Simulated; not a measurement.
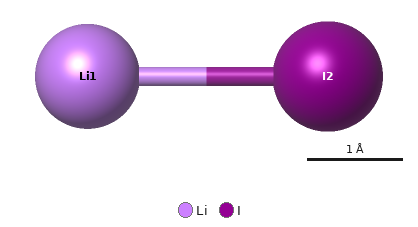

Fig. 1: The structure (ball-and-stick view, seen on its broad side; atoms are numbered from 1 in the order of the input). Sticks mark near contacts.

**Run report: LiI, single-point calculation**

The run: single-point calculation of LiI. Method and program: HF/def2-SVP, RHF, core potentials def2-SVP.

Input:
```yaml
crystal:
  periodic: [false, false, false]
  atoms:
    - symbol: Li
      position_ang: [-1.504100, 0.576100, -0.288180]
    - symbol: I
      position_ang: [-3.807870, 1.531410, -0.706450]
basis:
  gaussian:
    orbitals: def2-SVP
    ghost_atoms: [{symbol: F, position_ang: [1.253290, -1.793870, 0.339110]}, {symbol: B, position_ang: [1.390960, -0.508770, 0.257310]}, {symbol: F, position_ang: [0.261290, 0.145500, 0.023390]}, {symbol: H, position_ang: [2.406440, 0.049630, 0.374810]}]
hamiltonian: {xc: hf}
```

Hardware: 1 thread of Intel Xeon @ 2.70GHz, 189 GiB of memory available, shared host.

Run as:
```bash
dft run in.yaml --threads 1 --pin off --max-ram 2610MiB --events-out events.jsonl --progress --plain --runs-dir runs
```

What the program printed:
```
Functional definition: HF
  name "HF"
  exchange = exact_x
  correlation = 0
951 factors; their error is unknown
mean field evaluation 1: about -8276.1162 eV, gradient 1.0e1 eV
mean field evaluation 2: about -8276.5435 eV, gradient 4.6e0 eV
mean field evaluation 4: about -8276.5838 eV, gradient 1.1e-1 eV
mean field evaluation 8: about -8277.1048 eV, gradient 4.4e-2 eV
mean field -8277.10477570 eV, -304.1779900838 hartree, gradient 2.0e-5 eV, S^2 0.000000; 0 other end points of the search recorded, 0 dependent functions left out
reference -8277.10477570 eV, -304.1779900838 hartree; 14, 14 occupied and 68, 68 virtual orbitals, 951 factors
Total energy: -8277.10477570 eV, -304.1779900838 hartree
```

Summary:

```tsv
quantity	value
outcome	converged
total energy	−304.177990 hartree
basis functions	82
SCF solution under orbital rotations	stable
wall time	0.79 s
peak memory	0.13 GiB
```
